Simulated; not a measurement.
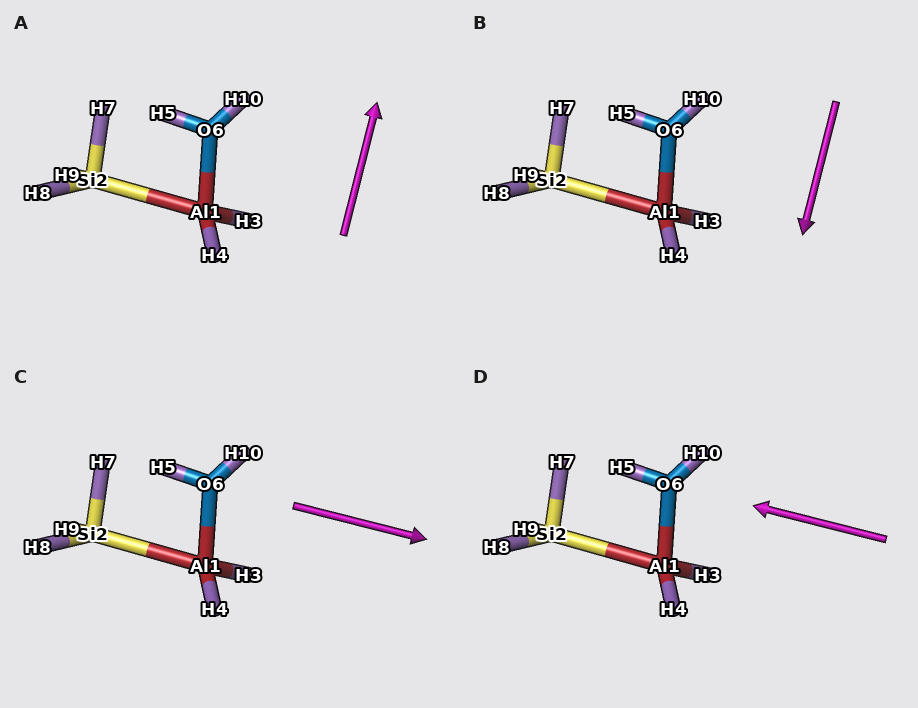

The same molecule four times, each with an arrow. Geometry: start. Properties computed with RKS PBE0-D4/def2-SVP.

Which arrow points along the dipole moment, from the negative to the positive end?

Answer. A. The dipole moment is 3.60 D; it points from the side of H4 to the side of H10 (the outermost atoms at the two ends).

Run time: the PBE0-D4/def2-SVP run behind this (10 atoms in its input) took 59 s on 2 threads of Arm Neoverse V2. The host was shared with other jobs. The program was a development build.
